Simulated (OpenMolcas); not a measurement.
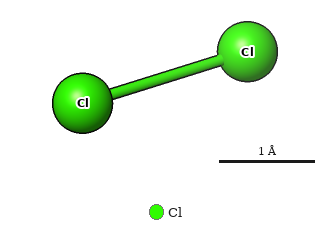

Fig. 1: The structure as given in the input (ball-and-stick view, seen at an oblique angle).

**Cl2: excited-state calculation (part 1 of 3)**

The run: excited-state calculation of Cl2, SMILES ClCl. Method and program: CASPT2/cc-pVDZ (OpenMolcas 26.06).

Some settings of this run were made unusual or wrong on purpose. The geometry comes from this level: PBE0-D4/def2-TZVP.

**Input**
```
* Cl2 CASPT2

&GATEWAY
 BasisSet
 Cl.cc-pVDZ....
 Cl1 0.845690 -0.281600 0.433600 angstrom
 Cl2 -0.845690 0.281600 -0.433600 angstrom
 End of Basis

&SEWARD

&RASSCF
 FileOrb=$CurrDir/step2.RasOrb
 Spin=1
 Nactel=14 0 0
 Inactive=10
 Ras2=8
 CIRoot=5 5 1
 OrbListing=Nothing
 OrbAppear=Compact

&CASPT2
 Multistate=all
 IPEA=3
```

Hardware: 1 thread of Intel Xeon @ 2.50GHz (Skylake/Cascade Lake), 176 GiB of memory available, shared host.

Launch command:
```bash
export MOLCAS_MEM=1860
pymolcas step14.inp > step14.log
```

**The program's output**
```
--- Start Module: gateway ---

                                              &GATEWAY

                       available to each process: 1.9 GB of memory, 1 thread

++    Symmetry information:
      ---------------------

                    Character Table for C1

                             E
                    a        1  x, y, xy, Rz, z, xz, Ry, yz, Rx, I
--

++    Basis set information:
      ----------------------

      Basis set label: CL.CC-PVDZ.........

      Electronic valence basis set:
      ------------------
      Associated Effective Charge  17.000000 au
      Associated Actual Charge     17.000000 au
      Nuclear Model: Point charge

      Shell  nPrim  nBasis  Cartesian Spherical Contaminant
         s      12       4        X
         p       8       3        X
         d       1       1                 X
--

++    Molecular structure info:
      -------------------------

                    ************************************************
                    **** Cartesian Coordinates / bohr, angstrom ****
                    ************************************************

     Center  Label                x              y              z                     x              y              z
        1      CL1              1.598122      -0.532147       0.819385              0.845690      -0.281600       0.433600
        2      CL2             -1.598122       0.532147      -0.819385             -0.845690       0.281600      -0.433600
--

            Nuclear Potential Energy             77.14413256 au

--- Stop Module: gateway /rc=_RC_ALL_IS_WELL_ ---

--- Start Module: seward ---

                                              &SEWARD

                       available to each process: 1.9 GB of memory, 1 thread

               SEWARD will generate:
                  Multipole Moment integrals up to order  2
                  Kinetic Energy integrals
                  Nuclear Attraction integrals (point charge)
                  One-Electron Hamiltonian integrals
                  Velocity integrals
                  Orbital angular momentum around (  0.0000   0.0000   0.0000 )
                  Velocity quadrupole around (  0.0000   0.0000   0.0000 )
                  Two-Electron Repulsion integrals

                   Integrals are discarded if absolute value <: 1.00E-14
                   Integral cutoff threshold is set to       <: 1.00E-16

            Nuclear Potential Energy             77.14413256 au

      Basis set specifications :
      Symmetry species         a
      Basis functions           36

--- Stop Module: seward /rc=_RC_ALL_IS_WELL_ ---
--- Module seward spent 1 second ---

--- Start Module: rasscf ---

                                              &RASSCF

                       available to each process: 1.9 GB of memory, 1 thread

      Header of the ONEINT file:
      --------------------------

      OrdInt status: non-squared

      Cartesian coordinates in angstrom:
      -----------------------------------------------------
      No.  Label        X            Y            Z
      -----------------------------------------------------
       1   CL1        0.84569000  -0.28160000   0.43360000
       2   CL2       -0.84569000   0.28160000  -0.43360000
      -----------------------------------------------------
      Nuclear repulsion energy =   77.14413256

++    Wave function specifications:
      -----------------------------

      Number of closed shell electrons          20
      Number of electrons in active shells      14
      Max number of holes in RAS1 space          0
      Max nr of electrons in RAS3 space          0
      Number of inactive orbitals               10
      Number of active orbitals                  8
      Number of secondary orbitals              18
      Spin quantum number                      0.0
      State symmetry                             1
--

++    Orbital specifications:
      -----------------------

      Symmetry species                           1
                                                 a
      Frozen orbitals                            0
      Inactive orbitals                         10
      Active orbitals                            8
      RAS1 orbitals                              0
      RAS2 orbitals                              8
      RAS3 orbitals                              0
      Secondary orbitals                        18
      Deleted orbitals                           0
      Number of basis functions                 36
--

++    CI expansion specifications:
      ----------------------------

      Number of CSFs                            36
      Number of spin combinations               36
      Number of determinants                    64
      Number of root(s) required                 5
      Root chosen for geometry opt.              5
      CI roots used                              1     2     3     4     5
      weights                                0.200 0.200 0.200 0.200 0.200
      highest root included in the CI            5
      max. size of the explicit Hamiltonian     36
--

++    Optimization specifications:
      ----------------------------

      RASSCF algorithm: Conventional
      Maximum number of macro iterations       200
      Maximum number of SX iterations          100
      Threshold for RASSCF energy            1.000E-08
      Threshold for max MO rotation          1.000E-01
      Threshold for max BLB element          1.000E-04
      Level shift parameter                  5.000E-01
      Make Quasi-Newton update
--

      The MO-coefficients are taken from the file:
      step2.RasOrb
      Title: RASSCF average (pseudo-natural) orbitals

      Total molecular charge    0.00

      ************************************************************************************************************************
      *                                            Wave function control section                                             *
      ************************************************************************************************************************

                                         RASSCF iterations: Energy and convergence statistics
                                         ----------------------------------------------------

          iter iter root      energy       change     param      element    value   shift minimum  type update hh:mm:ss
 Nr of preliminary CI iterations:   1
        1   1    3    0  -918.81622147    0.00E+00  -1.28E-05   13  19 1 -1.92E-06   0.00   0.00    SX    NO    0:00:00
        2   1    2    0  -918.81622147   -8.64E-12   4.73E-06   13  19 1 -4.51E-07   0.00   0.00    SX    NO    0:00:00
        3   1    2    0  -918.81622147   -2.27E-12  -8.98E-07   13  19 1 -1.81E-07   0.00   0.00    SX    NO    0:00:00
        4   1    1    0  -918.81622147    1.48E-12   0.00E+00   13  19 1 -4.71E-08   0.00   0.00    SX    NO    0:00:00
      Convergence after  4 iterations
        5   1    1    0  -918.81622147   -1.36E-12   0.00E+00   13  19 1 -4.71E-08   0.00   0.00    SX    NO    0:00:00

      ************************************************************************************************************************
                                                      Wave function printout:
                       occupation of active orbitals, and spin coupling of open shells (u,d: Spin up or down)
      ************************************************************************************************************************

      Note: transformation to natural orbitals
      has been made, which may change the order of the CSFs.

      printout of CI-coefficients larger than  0.05 for root  1
      energy=    -918.980208
      conf/sym  11111111     Coeff  Weight
             1  22222220  -0.98625 0.97268
            31  22022222   0.15114 0.02284

      printout of CI-coefficients larger than  0.05 for root  2
      energy=    -918.822278
      conf/sym  11111111     Coeff  Weight
             2  222222ud  -0.88367 0.78088
             3  22222u2d   0.41343 0.17092
            18  22u2d222  -0.09380 0.00880
            28  22ud2222   0.19845 0.03938

      printout of CI-coefficients larger than  0.05 for root  3
      energy=    -918.822278
      conf/sym  11111111     Coeff  Weight
             2  222222ud   0.41343 0.17092
             3  22222u2d   0.88367 0.78088
            18  22u2d222  -0.19845 0.03938
            28  22ud2222  -0.09380 0.00880

      printout of CI-coefficients larger than  0.05 for root  4
      energy=    -918.728172
      conf/sym  11111111     Coeff  Weight
            11  222u222d   0.92090 0.84805
            16  22u222d2  -0.38869 0.15108

      printout of CI-coefficients larger than  0.05 for root  5
      energy=    -918.728172
      conf/sym  11111111     Coeff  Weight
             4  2222u22d  -0.92090 0.84805
            17  22u22d22   0.38869 0.15108

      Natural orbitals and occupation numbers for root  1
      sym 1:   1.999479   1.998500   1.954124   1.999714   1.999714   1.998053   1.998053   0.052361

      Natural orbitals and occupation numbers for root  2
      sym 1:   2.000000   2.000000   1.951805   1.951805   2.000000   2.000000   1.048195   1.048195

      Natural orbitals and occupation numbers for root  3
      sym 1:   2.000000   2.000000   1.951805   2.000000   1.951805   1.048195   2.000000   1.048195

      Natural orbitals and occupation numbers for root  4
      sym 1:   2.000000   2.000000   1.848908   1.151092   2.000000   2.000000   1.848908   1.151092

      Natural orbitals and occupation numbers for root  5
      sym 1:   2.000000   2.000000   1.848908   2.000000   1.151092   1.848908   2.000000   1.151092

      ************************************************************************************************************************
      *                                                    Final results                                                     *
      ************************************************************************************************************************

++    Final optimization conditions:
      ------------------------------

      Average CI energy                            -918.81622147
      RASSCF energy for state  5                   -918.72817193
      Super-CI energy                                 0.00000000
      RASSCF energy change                           -0.00000000
      Max change in MO coefficients               0.000E+00
      Max non-diagonal density matrix element     0.000E+00
      Maximum BLB matrix element                 -4.711E-08
      (orbital pair  13,  19 in symmetry   1)
      Norm of electronic gradient            3.771E-02
--

      Final state energy(ies):
      ------------------------

::    RASSCF root number  1 Total energy:   -918.98020798
::    RASSCF root number  2 Total energy:   -918.82227776
::    RASSCF root number  3 Total energy:   -918.82227776
::    RASSCF root number  4 Total energy:   -918.72817193
::    RASSCF root number  5 Total energy:   -918.72817193
      Von Neumann Entropy (Root   1) =  0.17498

      Mulliken population analysis for root number:  1
      -----------------------------------------------

++    Molecular charges:
      ------------------

      Mulliken charges per centre
      ---------------------------

                CL1     CL2
      Total   17.0000 17.0000

      N-E     -0.0000 -0.0000

      Total electronic charge=   34.000000

      Total            charge=   -0.000000
--

      Expectation values of various properties for root number:  1
      -----------------------------------------------------------

++    Molecular properties:
      ---------------------

      Charge (e):
                      =   -0.0000
      Dipole Moment (debye):
      Origin of the operator (angstrom)=    0.0000    0.0000    0.0000
                   X= -1.3803E-13               Y=  2.1338E-14               Z= -5.9248E-14           Total=  1.5172E-13
      Quadrupole Moment (debye*angstrom):
      Origin of the operator (angstrom)=    0.0000    0.0000    0.0000
                  XX= -2.3470E+01              XY= -7.1310E-01              XZ=  1.0980E+00              YY= -2.5374E+01
                  YZ= -3.6562E-01              ZZ= -2.5049E+01
      In traceless form (debye*angstrom)
                  XX=  1.7413E+00              XY= -1.0696E+00              XZ=  1.6470E+00              YY= -1.1148E+00
                  YZ= -5.4843E-01              ZZ= -6.2653E-01
--

      Von Neumann Entropy (Root   2) =  1.04570

      Mulliken population analysis for root number:  2
      -----------------------------------------------

++    Molecular charges:
      ------------------

      Mulliken charges per centre
      ---------------------------

                CL1     CL2
      Total   17.0000 17.0000

      N-E     -0.0000 -0.0000

      Total electronic charge=   34.000000

      Total            charge=   -0.000000
--

      Expectation values of various properties for root number:  2
      -----------------------------------------------------------

++    Molecular properties:
      ---------------------

      Charge (e):
                      =   -0.0000
      Dipole Moment (debye):
      Origin of the operator (angstrom)=    0.0000    0.0000    0.0000
                   X=  1.7938E-13               Y= -2.0499E-13               Z= -2.9899E-13           Total=  4.0446E-13
      Quadrupole Moment (debye*angstrom):
      Origin of the operator (angstrom)=    0.0000    0.0000    0.0000
                  XX= -2.5431E+01              XY= -1.6265E-01              XZ=  4.4672E-03              YY= -2.4345E+01
                  YZ=  9.8586E-01              ZZ= -2.4743E+01
      In traceless form (debye*angstrom)
                  XX= -8.8700E-01              XY= -2.4397E-01              XZ=  6.7008E-03              YY=  7.4200E-01
                  YZ=  1.4788E+00              ZZ=  1.4500E-01
--
```

Cost: the OpenMolcas run behind this (2 atoms in its input) took 5.1 s of wall time on one thread of Intel Xeon Platinum 8259CL (Skylake/Cascade Lake). The machine was shared with other jobs, which can slow a run.
